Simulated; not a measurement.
The system is V chain started as a zigzag, abrupt collinear domain wall.

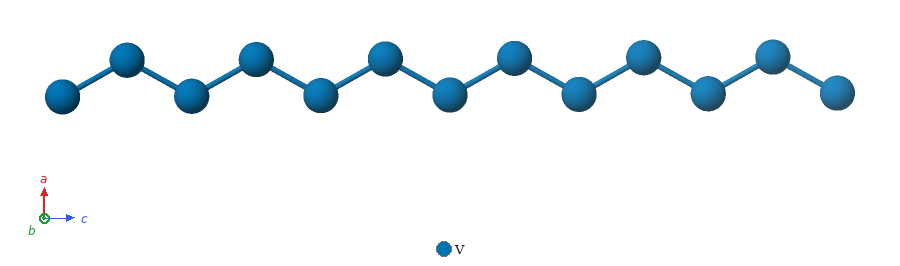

The structure (vanadium blue). Some periodic images of atoms are drawn too.

The cell holds 12 atoms: 12 V. Cell: a = 9.000 Å, b = 7.500 Å, c = 27.322 Å, α = 90.0°, β = 90.0°, γ = 90.0°. Vacuum lies along a and b. The structure's axis is c.

```
V
1.0
     9.00000    0.00000    0.00000
     0.00000    7.50000    0.00000
     0.00000    0.00000   27.32161
V
12
Direct
  0.42900 0.50000 0.00000
  0.57100 0.50000 0.08333
  0.42900 0.50000 0.16667
  0.57100 0.50000 0.25000
  0.42900 0.50000 0.33333
  0.57100 0.50000 0.41667
  0.42900 0.50000 0.50000
  0.57100 0.50000 0.58333
  0.42900 0.50000 0.66667
  0.57100 0.50000 0.75000
  0.42900 0.50000 0.83333
  0.57100 0.50000 0.91667
```

Level of theory: DFT PBE, plane waves, PAW; transmission of a junction in a chain. Run with cutoff 420 eV, 1×1×5 k-mesh, smearing width 0.05 eV, collinear spin, defect abrupt collinear domain wall, starting moments 3.01 3.01 3.01 3.01 3.01 3.01 -3.01 -3.01 -3.01 -3.01 -3.01 -3.01 μB. The run is spin-polarised. The program calls the step of the lead's Hamiltonian too large. The largest term of its error estimate for the conductance is 281 %.

In doubt: warnings of the run leave room for a lower electronic state, so energies may not be the lowest and differences between runs may mislead.

**Question.** Give the transmission against energy at this level of theory.

Each channel passes at most one electron wave, so a value between whole numbers means that at least one channel is partly reflected. The transmission at the Fermi level comes to 0.619 (spin up) and 0.627 (spin down).

The transmission by energy, zero at the Fermi level:

```
energy (eV)  spin up  spin down
     -2.000        0          0
     -1.790        0          0
     -1.615        0          0
     -1.405    0.986      0.989
     -1.265    0.994      0.999
     -1.195    0.793      0.776
     -1.125    0.989      0.988
     -0.985    0.961      0.962
     -0.810        0          0
     -0.600    0.720      0.720
     -0.390    0.616      0.623
     -0.215    0.522      0.503
     -0.005    0.616      0.624
      0.205    0.889      0.850
      0.415    0.478      0.517
      0.590    0.243      0.409
      0.800     1.61       1.62
      1.010     1.85       1.86
      1.115     2.01       2.05
      1.185   0.0140     0.0147
      1.395     1.24       1.24
      1.465     1.46       1.47
      1.605    0.309      0.313
      1.815     1.09       1.08
      1.955     1.58       1.58
```

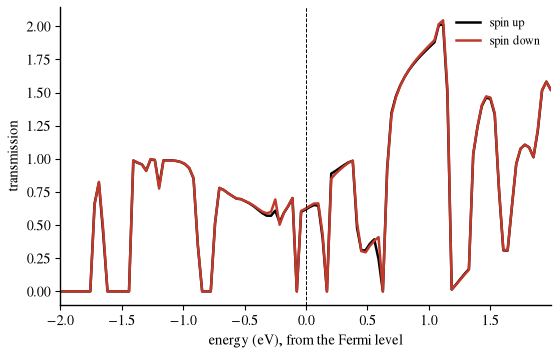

Transmission against energy.

Cost of the run (SCF and transmission, PBE, spin-polarised, V, 12 atoms, k-mesh 1×1×5, cutoff 420 eV): 21 min of wall time on 4 threads of Arm Neoverse N1, shared host.

[Logs are printed without paths, hosts, clocks, repeated set-up lines and the standing remarks that a program may print on its own settings, such as how far it seeks lower states.]

[Hosts, paths, dates, database ids (printed as entryN), source tags and the programs' standing remarks are cut or masked in the printed files.]
